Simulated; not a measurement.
# Σ5 (310) boundary in bcc W with B (interstitial): structure and resistance, part 2 of 2

Wanted: what the Σ5 (310) boundary in bcc W with B (interstitial) costs an interconnect.

unnamed code; plane-wave DFT, PBE, PAW files; relaxation of a bicrystal slab with its lowest layers held; PAW set soft_1 (the session's first sound run).

So far. Step 2 (Relaxing the bicrystal): The largest force component on a free atom ends at 0.022 eV/Å, under the tolerance of 0.03, after 6 steps.

## (3) Transmission across the boundary

This step: plane-wave DFT, PBE, PAW files; ballistic transport by layer matching (Landauer), zero bias; boundary relaxed in a short slab, bulk layers laid on; PAW set soft_1.

System of this step: Σ5 (310) boundary in bcc W with B (interstitial). The cell holds 44 atoms: 43 W and 1 B. Its edges and angles: a = 5.248 Å, b = 3.165 Å, c = 50.599 Å, α = 90.0°, β = 90.0°, γ = 72.5°. It derives from W. Regions: lower grain, 17 atoms (17 W); boundary, 13 atoms (12 W and 1 B); upper grain, 14 atoms (14 W). Vacuum lies along c.

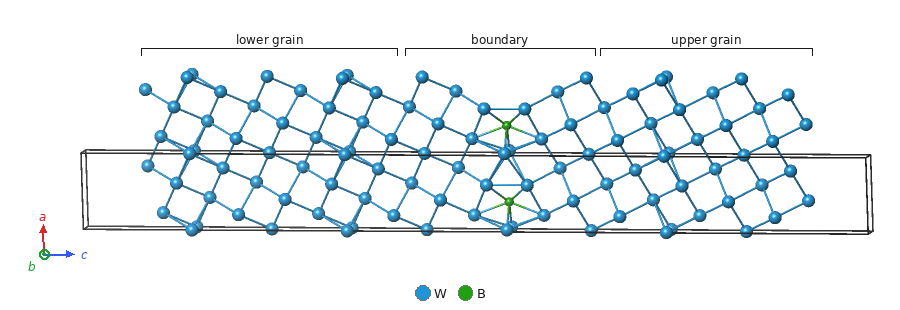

The cell of this step (tungsten blue, boron green). 2×1×1 cells are drawn. Some periodic images of atoms are drawn too.

Contents of input.yaml:

```yaml
crystal:
  lattice:
    - [5.2482270683, 0.0, 0.0]
    - [0.9542231033, 3.0175184024, 0.0]
    - [0.0, 0.0, 50.5992066436]
  atoms:
    - { symbol: W, position: [-9.2, -6.8999999999, 0.0790526229] }
    - { symbol: W, position: [-8.8, -6.5999999999, 0.0988315423] }
    - { symbol: W, position: [-8.4, -6.2999999999, 0.1186104618] }
    - { symbol: W, position: [-8.0, -5.9999999999, 0.1383893813] }
    - { symbol: W, position: [-7.6, -5.6999999999, 0.1581683008] }
    - { symbol: W, position: [-7.2, -5.3999999999, 0.1779472203] }
    - { symbol: W, position: [-6.8, -5.0999999999, 0.1977261397] }
    - { symbol: W, position: [-6.4, -4.7999999999, 0.2175050592] }
    - { symbol: W, position: [-6.0, -4.4999999999, 0.2372839787] }
    - { symbol: W, position: [-5.6, -4.1999999999, 0.2570628982] }
    - { symbol: W, position: [-5.2, -3.9, 0.2768418177] }
    - { symbol: W, position: [-4.8, -3.6, 0.2966207371] }
    - { symbol: W, position: [-4.4, -3.3, 0.3163996566] }
    - { symbol: W, position: [-4.0, -3.0, 0.3361785761] }
    - { symbol: W, position: [-3.6, -2.7, 0.3559574956] }
    - { symbol: W, position: [-3.2, -2.4, 0.375736415] }
    - { symbol: W, position: [-2.8, -2.1, 0.3955153345] }
    - { symbol: W, position: [0.6, 0.2, 0.415294254] }
    - { symbol: W, position: [0.0031117651, 0.4984441175, 0.4347983876] }
    - { symbol: W, position: [0.4035420849, 0.7982289576, 0.4550358049] }
    - { symbol: W, position: [0.8043802429, 0.0978098785, 0.4747083244] }
    - { symbol: W, position: [0.1953364809, 0.4023317596, 0.4951769557] }
    - { symbol: W, position: [0.6008866768, 0.6995566616, 0.5135556786] }
    - { symbol: W, position: [0.0254736524, -0.0127368262, 0.5396376786] }
    - { symbol: B, position: [0.3671716064, 0.3164141968, 0.5395296727] }
    - { symbol: W, position: [0.601498992, 0.699250504, 0.5655300029] }
    - { symbol: W, position: [0.1964629658, 0.4017685171, 0.5838748724] }
    - { symbol: W, position: [0.8043432726, 0.0978283637, 0.6044288106] }
    - { symbol: W, position: [0.4024821826, 0.7987589087, 0.6242332084] }
    - { symbol: W, position: [0.0046987769, 0.4976506115, 0.6440425044] }
    - { symbol: W, position: [-2.3953012231, -1.8023493885, 0.6638214239] }
    - { symbol: W, position: [-2.7953012231, -2.1023493884, 0.6836003434] }
    - { symbol: W, position: [-3.1953012231, -2.4023493884, 0.7033792629] }
    - { symbol: W, position: [-3.5953012231, -2.7023493884, 0.7231581823] }
    - { symbol: W, position: [-3.9953012231, -3.0023493884, 0.7429371018] }
    - { symbol: W, position: [-4.3953012231, -3.3023493884, 0.7627160213] }
    - { symbol: W, position: [-4.7953012231, -3.6023493884, 0.7824949408] }
    - { symbol: W, position: [-5.1953012231, -3.9023493884, 0.8022738603] }
    - { symbol: W, position: [-5.5953012231, -4.2023493884, 0.8220527797] }
    - { symbol: W, position: [-5.9953012231, -4.5023493884, 0.8418316992] }
    - { symbol: W, position: [-6.3953012231, -4.8023493884, 0.8616106187] }
    - { symbol: W, position: [-6.7953012231, -5.1023493884, 0.8813895382] }
    - { symbol: W, position: [-7.1953012231, -5.4023493884, 0.9011684577] }
    - { symbol: W, position: [-7.5953012231, -5.7023493884, 0.9209473771] }
kpoints:
  mp_grid: { grid: [8, 8, 1] }
hamiltonian:
  xc: pbe
  pseudopotentials: { kind: paw, paw: { folder: soft_1 } }
scf:
  occupations: { method: fermi_dirac, width: 0.1 }
output:
  transmission:
    leads: [[9, 10], [35, 36]]
    kmesh: [20, 20]
    e_range: [-0.1, 0.1]
    de: 0.05
  write_potential: true
  write_density: true
  volumetric_format: npy
  elf: true
```

Run with:

```sh
dft run input.yaml --threads 4 --pin off --max-ram 15360MiB --backend cpu --events-out ev --progress --plain --runs-dir out
```

Numbers of over 12 decimals in the logs are rounded to 6 here.

Output:

```text
[...]
Crystal: 44 atoms, lattice volume = 801.320 Å³
Basis set: ecut = 420 eV, 15729 PW (Γ)
Bands: 363, of which v1, the nominal top of the filled ones, is band 303 counted from 1 (302 counted from 0)
Symmetry: 2 space group operations
[...]
k-points: 21 of 64 (time reversal used)
[...]
SCF iter   1: F=—  HF=-446757.837733 eV  |F-HF|=—  |Δ(HF+E_count)|=         —  Δρ=6.44e-2  dr2=5.03e2  ethr=3.10e-3  ⟨swp⟩=6.2  Hψ=30458  notcnv=0
[...]
SCF iter  12: F=-446742.985123 eV  HF=-446742.985123 eV  |F-HF|=3.54e-8  |Δ(HF+E_count)|=   4.71e-9  Δρ=1.37e-6  dr2=6.16e-8  ethr=1.65e-11  ⟨swp⟩=17.5  Hψ=28236  notcnv=0
SCF 1 converged in 12 iterations: F = -446742.985123 eV  dr2 = 6.16e-8
[...]
transmission: 413 of 4107 steps passed
transmission: 824 of 4107 steps passed
[...]
transmission: 4107 of 4107 steps passed
WARN: The output density's exchange-correlation potential varies sharply where the density is thin. Do not read a vacuum level from v_tot or v_xc, or from such a field of the output density. On a cell that repeats whose density bears no net charge and no dipole along the vacuum's axis use v_es (v_loc + v_h of the components); under efield.dipole_correction with no amplitude use v_es + v_field, which holds any externa [...]
SCF converged after 12 iterations
Free energy (F): -446742.985123 eV
[...]
Internal energy: -446742.185469 eV  (E = F + TS)
E sigma→0 (E₀):  -446742.585296 eV
Entropy (-TS):   -0.799654 eV (-18.174 meV/atom)
Fermi energy:    18.615276 eV
[...]
--- Band table (eV; the first three rows and the last of 21) ---
  k-point 0: bands = [... 299 lower, 18.4466, 18.5093, 18.5436, 18.5839, 18.5964, 18.6225, 18.6341, 18.7335, ... 56 higher]
  k-point 1: bands = [... 299 lower, 18.1890, 18.2504, 18.2680, 18.3694, 18.4286, 18.5088, 18.5973, 18.6620, ... 56 higher]
  k-point 2: bands = [... 299 lower, 17.8887, 17.9367, 18.0870, 18.3700, 18.5642, 18.6632, 18.7943, 18.8366, ... 56 higher]
  k-point 20: bands = [... 299 lower, 18.7075, 18.7136, 18.7510, 18.7841, 18.8265, 18.8575, 18.8762, 18.8898, ... 56 higher]
--- Transmission ---
  basis      : 141 plane waves across, 37 finite elements along
  points     : 111, standing for a mesh of 20 x 20
  energies   : 5 from -0.100000 to 0.100000 eV about the Fermi level, 0.050000 eV apart; the leads are filled to 0.000000 eV, and channels, transmission and decay are at 0.000000 eV
  crystal 0  : W2, at the sites [9, 10], period 2.0016 Å, over 18.01 Å; its Hamiltonian steps by up to 15.6 meV
    offset         : up to 0.0000 Å between an atom of the period and one for which it stands
    channels       : 1.905000e0 a spin
    conductance    : none, the energies end too early or step too widely for 300 K: set another output.transmission.e_range or a lower de, or, where they end at an eighth of basis.ecutwfc, a higher one
    slowest decay  : 0.0322 /Å at (0.0000, 0.3000)
[...]
channels       : 1.900000e0 a spin
[...]
slowest decay  : 0.0330 /Å at (0.0000, 0.3000)
  junction   : crystal 0 to crystal 1, 13.51 to 38.09 Å
    transmission   : 6.447988e-1 a spin
[...]
```

Run time: 14 min. Hardware: 4 threads of Arm Neoverse V2, shared host; peak memory 9 GiB.

Reading the cycles: dr2 is the Hartree energy of the density residual (eV), the measure of convergence; HF is the Harris–Foulkes estimate of the energy, which meets the free energy F at convergence.

This step gave:

* free energy: -446742.9851 eV
* energy at zero smearing: -446742.5853 eV
* Fermi energy: 18.62 eV
* cell area: 15.84 Å²
* transmission per spin nearest the Fermi level: 0.6448
* open channels per spin nearest the Fermi level: 1.905
* open channels per spin, upper lead: 1.9
* step of the lead's potential: 15.6 meV
* step of the upper lead's potential: 15.1 meV

Per spin. The transmission, zone mean by energy, zero at the Fermi level:

```
energy (eV)  transmission, zone mean
    -0.1000                    0.617
    -0.0500                    0.629
     0.0000                    0.645
     0.0500                    0.696
     0.1000                    0.741
```

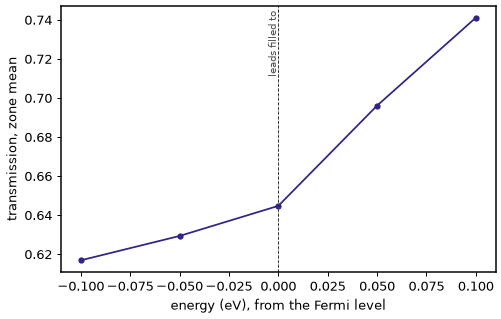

Transmission, zone mean, plotted against energy.

Per spin. Table of open channels, zone mean by energy, zero at the Fermi level:

```
energy (eV)  lead  upper lead
    -0.1000  1.82        1.82
    -0.0500  1.87        1.88
     0.0000  1.91         1.9
     0.0500  2.04        2.03
     0.1000  2.06        2.06
```

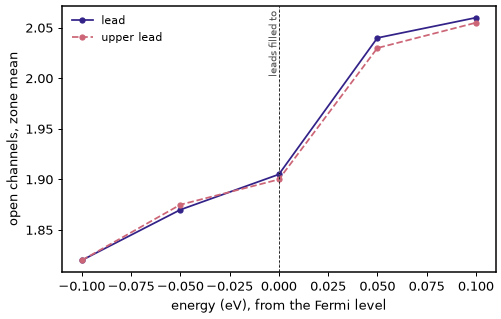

Open channels, zone mean against energy.

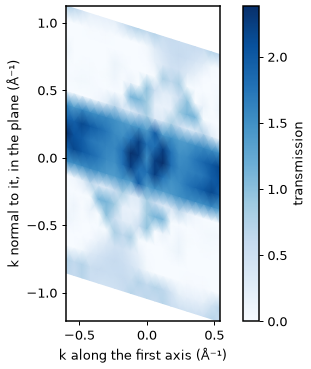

Transmission over k1 and k2. At 0.0000 eV from the Fermi level.

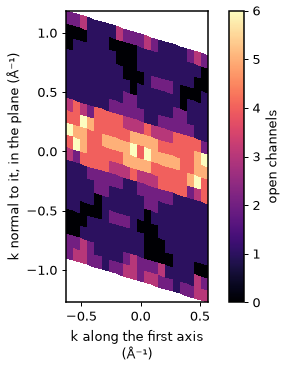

Open channels over k1 and k2. At 0.0000 eV from the Fermi level.

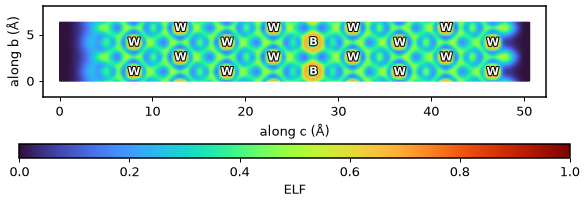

ELF in the cb plane at fractional x = 0.367, with atoms of W and B within 0.2 Å of it. It is the smooth field of the valence electrons, not physical close to the nuclei.

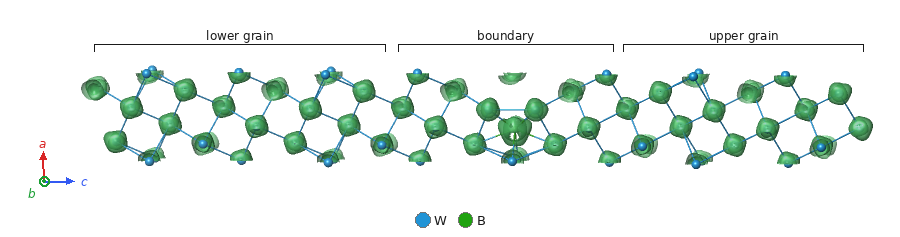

Surface of ELF = 0.66.

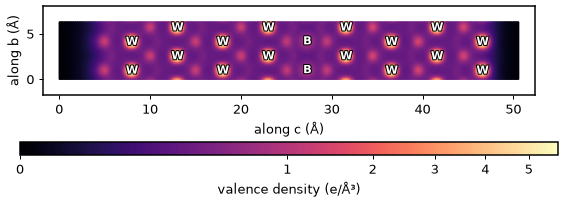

Valence density in the cb plane at fractional x = 0.367, with atoms of W and B within 0.2 Å of it. It is the smooth field of the valence electrons, not physical close to the nuclei. The colour scale is stretched toward low values.

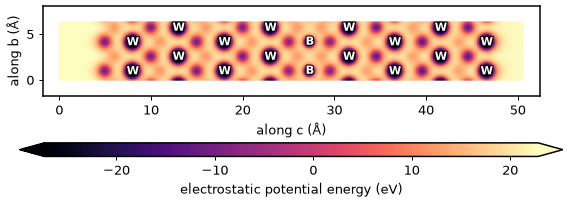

Electrostatic potential energy in the cb plane at fractional x = 0.367, with atoms of W and B within 0.2 Å of it. With pseudopotentials it is smooth inside the atoms' cores, unlike the true potential.

Over the solved energies the transmission per spin lies between 0.617 and 0.741, out of 1.94 channels of the lead on average (up to 2.06).

## (4) Specific resistance

This step: plane-wave DFT, PBE, PAW files; ballistic transport by layer matching (Landauer), zero bias; specific resistance of the boundary; PAW set soft_1.

This step gave:

```yaml
area_resistance: 2.016 fΩ m²
t_over_the_leads_mean_channel_count: 0.3436
```

Averaged over the energies near the Fermi level, 34.4 % of the channels pass, which makes 2.02 fΩ m².

By hand, with T and the leads' channels N averaged over the energies near the Fermi level: RA = A (h/2e²)(1/T − ½[1/N₁ + 1/N₂]) = 15.84×10⁻²⁰ m² × 12 906 Ω × (1/0.6657 − ½[1/1.939 + 1/1.936]) = 2.02 fΩ m².

## (5) Outcome

```yaml
specific_resistance_of_the_boundary: 2.02 fΩ m²
share_of_channels_that_pass: 0.344
```

The boundary has a specific resistance of 2.0 fΩ m². The boundary reflects 66 % of the channels; 2.0 fΩ m² is 20×10⁻¹² Ω·cm². That equals the resistance of 37 nm of bulk W at 300 K (measured 5.44 µΩ cm, CRC Handbook of Chemistry and Physics, 84th ed., 2003, Electrical Resistivity of Pure Metals). One B in 15.8 Å² of boundary is a high coverage. One starting structure was relaxed; another shift or atom count at the boundary may lie lower. Spin-orbit coupling is left out, which matters for W.

[Logs are printed without paths, hosts, clocks, repeated set-up lines and the standing remarks that a program may print on its own settings, such as how far it seeks lower states.]

[Hosts, paths, dates, database ids (printed as entryN), source tags and the programs' standing remarks are cut or masked in the printed files.]
